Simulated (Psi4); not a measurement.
**Frequency calculation, with input and output: GeH$_{2}$**

System: GeH$_{2}$, SMILES [GeH2].
Method: PBE0/6-31G**, RKS, dispersion D3(BJ) (Psi4 1.11).

The geometry was optimised with PBE0/6-31G**.

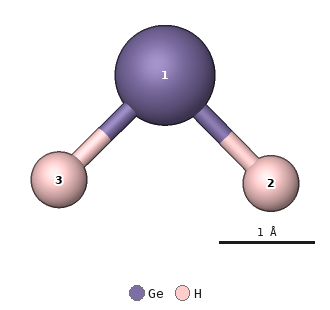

Figure 1. The structure as given in the input (ball-and-stick view, seen at a tilt; atoms are numbered from 1 in the order of the input). Sticks mark near contacts. Bond lengths as drawn: Ge–H 1.60 Å.

**Results in brief**

```csv
quantity,value
outcome,converged
total energy,−2077.597703 hartree
dispersion energy,−0.000769 hartree
basis functions,45
HOMO,−6.86 eV
LUMO,−3.01 eV
dipole moment,0.22 D
hardware,"1 thread of Intel Xeon (Granite Rapids), 64 GiB of memory available, shared host"
wall time,27 s
peak memory,0.53 GiB
```

**Input (run.py)**
```python
import numpy as np
from ase.calculators.psi4 import Psi4
from ase.io import read
from ase.vibrations import Vibrations

a = read('geh2.xyz')
calc = Psi4(atoms=a, method='pbe0-d3bj', basis='6-31G**', memory='1600MB', num_threads=1, charge=0, multiplicity=1, label='geh2')
calc.psi4.set_options({'df_basis_scf': 'def2-universal-jkfit'})
a.calc = calc

vib = Vibrations(a, delta=0.02)
vib.run()
vib.summary()
```

**File geh2.xyz**
```
3
GeH2
Ge    -0.507573     0.398964    -0.358621
H      0.791116     0.803604     0.475429
H     -0.162066    -1.146808    -0.163262
```

Launch command:
```bash
python run.py
```

**Output**
```
gradient() will perform analytic gradient computation.

   => Loading Basis Set <=

    Name: 6-31G**
    Role: ORBITAL
    Keyword: BASIS

   => PBE0-D3(BJ): Empirical Dispersion <=

        s6 =       1.000000
        s8 =       1.217700
        a1 =       0.414500
        a2 =       4.859300

         ---------------------------------------------------------
                                   SCF
                              RKS Reference
                        1 Threads,   1525 MiB Core
         ---------------------------------------------------------

  ==> Geometry <==

    Molecular point group: c1
    Full point group: C1

    Geometry (in Angstrom), charge = 0, multiplicity = 1:

       Center              X                  Y                   Z               Mass
    ------------   -----------------  -----------------  -----------------  -----------------
         GE          -0.021821584258     0.015144975470    -0.013927638137    73.921177761000
         H            1.276867415742     0.419784975470     0.820122361863     1.007825032230
         H            0.323685415742    -1.530627024530     0.201431361863     1.007825032230

  Running in c1 symmetry.

  Rotational constants: A =      6.73026  B =      6.56452  C =      3.32318 [cm^-1]
  Rotational constants: A = 201768.12946  B = 196799.50042  C =  99626.42247 [MHz]
  Nuclear repulsion =   21.440653431669084

  Charge       = 0
  Multiplicity = 1
  Electrons    = 34
  Nalpha       = 17
  Nbeta        = 17

  ==> Algorithm <==

  SCF Algorithm Type is DF.
  DIIS enabled.
  MOM disabled.
  Fractional occupation disabled.
  Guess Type is SAD.
  Energy threshold   = 1.00e-08
  Density threshold  = 1.00e-08
  Integral threshold = 1.00e-12

  ==> Primary Basis <==

  Basis Set: 6-31G**
    Blend: 6-31G**
    Number of shells: 18
    Number of basis functions: 45
    Number of Cartesian functions: 45
    Spherical Harmonics?: false
    Max angular momentum: 2

  ==> DFT Potential <==

   => LibXC <=

    Version 7.1.2

   => Composite Functional: PBE0-D3BJ2B <=

    PBE0-d3bj2b Hyb-GGA Exchange-Correlation Functional

    Deriv               =              1
    GGA                 =           TRUE
    Meta                =          FALSE

    Exchange Hybrid     =           TRUE
    MP2 Hybrid          =          FALSE

   => Exchange Functionals <=

    0.7500   Perdew, Burke & Ernzerhof

   => Exact (HF) Exchange <=

    0.2500               HF

   => Correlation Functionals <=

    1.0000   Perdew, Burke & Ernzerhof

   => LibXC Density Thresholds  <==

    XC_HYB_GGA_XC_PBEH:  1.00E-15

   => Molecular Quadrature <=

    Radial Scheme          =       TREUTLER
    Pruning Scheme         =           NONE
    Nuclear Scheme         =       TREUTLER

    Blocking Scheme        =         OCTREE
    BS radius alpha        =              1
    Pruning alpha          =              1
    Radial Points          =             75
    Spherical Points       =            302
    Total Points           =          65536
    Total Blocks           =            550
    Max Points             =            256
    Max Functions          =             45
    Weights Tolerance      =       1.00E-15

   => Loading Basis Set <=

    Name: DEF2-UNIVERSAL-JKFIT
    Role: JKFIT
    Keyword: DF_BASIS_SCF

  ==> Integral Setup <==

  DFHelper Memory: AOs need 0.008 GiB; user supplied 1.048 GiB.
  SCF_SUBTYPE=INCORE selected. In-core MEM_DF algorithm will be used.
  Using in-core AOs.

  ==> MemDFJK: Density-Fitted J/K Matrices <==

    J tasked:                   Yes
    K tasked:                   Yes
    wK tasked:                   No
    Memory [MiB]:              1073
    Algorithm:                 Core
    Schwarz Cutoff:           1E-12
    Mask sparsity (%):       0.0000
    Fitting Condition:        1E-10

   => Auxiliary Basis Set <=

  Basis Set: DEF2-UNIVERSAL-JKFIT
    Blend: DEF2-UNIVERSAL-JKFIT
    Number of shells: 72
    Number of basis functions: 411
    Number of Cartesian functions: 411
    Spherical Harmonics?: false
    Max angular momentum: 5

  Cached 100.0% of DFT collocation blocks in 0.070 [GiB].

  Minimum eigenvalue in the overlap matrix is 6.1076382835E-04.
  Reciprocal condition number of the overlap matrix is 1.1535812095E-04.
    Using symmetric orthogonalization.

  ==> Pre-Iterations <==

  SCF Guess: Superposition of Atomic Densities via on-the-fly atomic UHF (no occupation information).

   -------------------------
    Irrep   Nso     Nmo
   -------------------------
     A         45      45
   -------------------------
    Total      45      45
   -------------------------

  ==> Iterations <==

                           Total Energy        Delta E     RMS |[F,P]|

   @DF-RKS iter SAD: -2074.00428857350880   -2.07400e+03   0.00000e+00
   @DF-RKS iter   1: -2076.15959020869559   -2.15530e+00   6.31476e-02 ADIIS/DIIS
   @DF-RKS iter   2: -2074.08091146003062    2.07868e+00   1.08987e-01 ADIIS
   @DF-RKS iter   3: -2077.53980592034031   -3.45889e+00   1.35808e-02 ADIIS/DIIS
   @DF-RKS iter   4: -2077.59687803444376   -5.70721e-02   1.39369e-03 ADIIS/DIIS
   @DF-RKS iter   5: -2077.59767149709614   -7.93463e-04   1.28817e-04 ADIIS/DIIS
   @DF-RKS iter   6: -2077.59769575677092   -2.42597e-05   1.61840e-05 DIIS
   @DF-RKS iter   7: -2077.59769602162032   -2.64849e-07   1.70032e-06 DIIS
   @DF-RKS iter   8: -2077.59769602490815   -3.28782e-09   6.96268e-08 DIIS
   @DF-RKS iter   9: -2077.59769602492361   -1.54614e-11   2.93079e-08 DIIS
   @DF-RKS iter  10: -2077.59769602492725   -3.63798e-12   8.26591e-09 DIIS
  Energy and wave function converged.

  ==> Post-Iterations <==

   Electrons on quadrature grid:
      Ntotal   =   33.9999958779 ; deviation = -4.122e-06

    Orbital Energies [Eh]
    ---------------------

    Doubly Occupied:

       1A   -399.119739     2A    -49.953409     3A    -44.440318
       4A    -44.436715     5A    -44.435884     6A     -6.308242
       7A     -4.469832     8A     -4.457878     9A     -4.454831
      10A     -1.243601    11A     -1.240254    12A     -1.237684
      13A     -1.230301    14A     -1.227570    15A     -0.531859
      16A     -0.322547    17A     -0.252541

    Virtual:

      18A     -0.110701    19A      0.047295    20A      0.082465
      21A      0.128755    22A      0.191415    23A      0.201229
      24A      0.209409    25A      0.445978    26A      0.450174
      27A      0.453715    28A      0.586396    29A      0.598633
      30A      0.932753    31A      1.081386    32A      1.173188
      33A      2.037788    34A      2.104268    35A      2.153787
      36A      2.214184    37A      2.554531    38A      2.586967
      39A      3.338952    40A      3.344289    41A      3.371359
      42A      3.393036    43A      3.472526    44A      3.949996
      45A     86.803735

    Final Occupation by Irrep:
              A
    DOCC [    17 ]
    NA   [    17 ]
    NB   [    17 ]

  @DF-RKS Final Energy: -2077.59769602492725

   => Energetics <=

    Nuclear Repulsion Energy =             21.4406534316690838
    One-Electron Energy =               -2937.4583217012896057
    Two-Electron Energy =                 898.3342522392783849
    DFT Exchange-Correlation Energy =     -59.9135103789718784
    Empirical Dispersion Energy =          -0.0007696156130761
    VV10 Nonlocal Energy =                  0.0000000000000000
    Total Energy =                      -2077.5976960249272452

Computation Completed

Properties will be evaluated at   0.000000,   0.000000,   0.000000 [a0]

Properties computed using the SCF density matrix

 Multipole Moments:

 ------------------------------------------------------------------------------------
     Multipole            Electronic (a.u.)      Nuclear  (a.u.)        Total (a.u.)
 ------------------------------------------------------------------------------------

 L = 1.  Multiply by 2.5417464519 to convert [e a0] to [Debye]
 Dipole X            :         -1.6437356            1.7050283            0.0612927
 Dipole Y            :          1.1436518           -1.1833519           -0.0397001
 Dipole Z            :         -1.0491039            1.0882353            0.0391313
 Magnitude           :                                                    0.0828502

 ------------------------------------------------------------------------------------

	total time  =          1 seconds =       0.02 minutes

         ------------------------------------------------------------
                                   SCF GRAD
         ------------------------------------------------------------

  ==> Geometry <==

    Molecular point group: c1
    Full point group: C1

    Geometry (in Angstrom), charge = 0, multiplicity = 1:

       Center              X                  Y                   Z               Mass
    ------------   -----------------  -----------------  -----------------  -----------------
         GE          -0.021821584258     0.015144975470    -0.013927638137    73.921177761000
         H            1.276867415742     0.419784975470     0.820122361863     1.007825032230
         H            0.323685415742    -1.530627024530     0.201431361863     1.007825032230

  Nuclear repulsion =   21.440653431669084

  ==> Basis Set <==

  Basis Set: 6-31G**
    Blend: 6-31G**
    Number of shells: 18
    Number of basis functions: 45
    Number of Cartesian functions: 45
    Spherical Harmonics?: false
    Max angular momentum: 2

  ==> DFJKGrad: Density-Fitted SCF Gradients <==

    Gradient:                    1
    J tasked:                  Yes
    K tasked:                  Yes
    wK tasked:                  No
    Integrals threads:           1
    Memory [MiB]:             1144
    Schwarz Cutoff:          1E-12
    Fitting Condition:       1E-10

   => Auxiliary Basis Set <=

  Basis Set: DEF2-UNIVERSAL-JKFIT
    Blend: DEF2-UNIVERSAL-JKFIT
    Number of shells: 72
    Number of basis functions: 411
    Number of Cartesian functions: 411
    Spherical Harmonics?: false
    Max angular momentum: 5

  ==> DFT Potential <==

   => LibXC <=

    Version 7.1.2

   => Composite Functional: PBE0-D3BJ2B <=

    PBE0-d3bj2b Hyb-GGA Exchange-Correlation Functional

    Deriv               =              1
    GGA                 =           TRUE
    Meta                =          FALSE

    Exchange Hybrid     =           TRUE
    MP2 Hybrid          =          FALSE

   => Exchange Functionals <=

    0.7500   Perdew, Burke & Ernzerhof

   => Exact (HF) Exchange <=

    0.2500               HF

   => Correlation Functionals <=

    1.0000   Perdew, Burke & Ernzerhof

   => LibXC Density Thresholds  <==

    XC_HYB_GGA_XC_PBEH:  1.00E-15

   => Molecular Quadrature <=

    Radial Scheme          =       TREUTLER
    Pruning Scheme         =           NONE
    Nuclear Scheme         =       TREUTLER

    Blocking Scheme        =         OCTREE
    BS radius alpha        =              1
    Pruning alpha          =              1
    Radial Points          =             75
    Spherical Points       =            302
    Total Points           =          65536
    Total Blocks           =            550
    Max Points             =            256
    Max Functions          =             45
    Weights Tolerance      =       1.00E-15

  -Total Gradient:
     Atom            X                  Y                   Z
    ------   -----------------  -----------------  -----------------
       1       -0.000618158171     0.001051658389    -0.000392076988
       2        0.000134579582    -0.000350116230     0.000084879581
       3        0.000493016883    -0.000701311995     0.000313248200

	total time  =          0 seconds =       0.00 minutes
```

**Standard output**
```
---------------------
  #    meV     cm^-1
---------------------
  0    4.4i     35.4i
  1    0.5i      4.4i
  2    0.0       0.4
  3    0.5       4.1
  4    5.4      43.8
  5    7.9      63.8
  6  117.2     945.5
  7  238.2    1921.3
  8  239.9    1935.2
---------------------
Zero-point energy: 0.305 eV
```

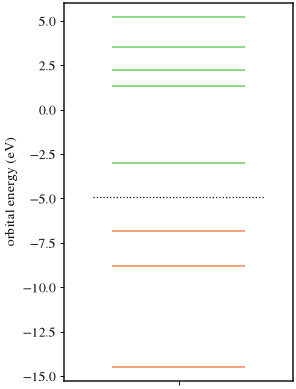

Figure 2. Orbital energies near the frontier; the dotted line parts filled from empty levels, and levels within 0.02 eV of each other stand side by side. Highest filled −6.86 eV, lowest empty −3.01 eV, 3.85 eV apart.
